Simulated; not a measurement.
# Sc/GaN/Zr, plane by plane

A film of GaN between Sc and Zr, with empty space beyond the electrodes. The atoms were relaxed with PBE.

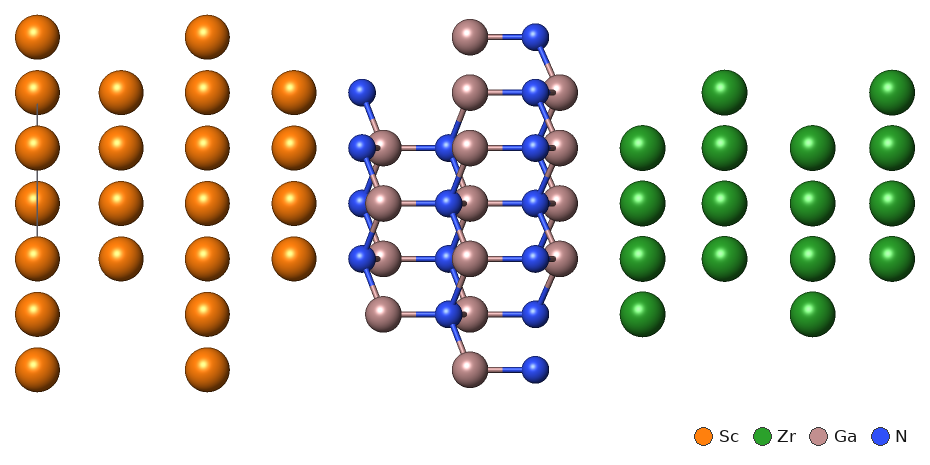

GaN has the zinc-blende structure here. Left to right the picture shows four planes of Sc, six planes that each hold Ga or N, and four planes of Zr. From its first to its last plane the GaN film measures 5.92 Å. Next to it the electrodes' nearest planes stand 2.04 Å away on the left and 2.48 Å on the right. To share one net in the plane, the materials are stretched (+) or compressed (−) along the interface: GaN by +3.2 % and Zr by +2.8 %.

| plane | atoms | distance to the next (Å) |
| --- | --- | --- |
| 1 | 1 Sc | 2.51 |
| 2 | 1 Sc | 2.58 |
| 3 | 1 Sc | 2.60 |
| 4 | 1 Sc | 2.04 |
| 5 | 1 N | 0.64 |
| 6 | 1 Ga | 1.95 |
| 7 | 1 N | 0.64 |
| 8 | 1 Ga | 1.96 |
| 9 | 1 N | 0.73 |
| 10 | 1 Ga | 2.48 |
| 11 | 1 Zr | 2.45 |
| 12 | 1 Zr | 2.64 |
| 13 | 1 Zr | 2.38 |
| 14 | 1 Zr |  |

The run (relaxation of atoms, PBE, Zr4Sc4Ga3N3, 14 atoms, k-mesh 8×8×1, cutoff 420 eV) took 40 s on 4 threads of Arm Neoverse V2, shared host.
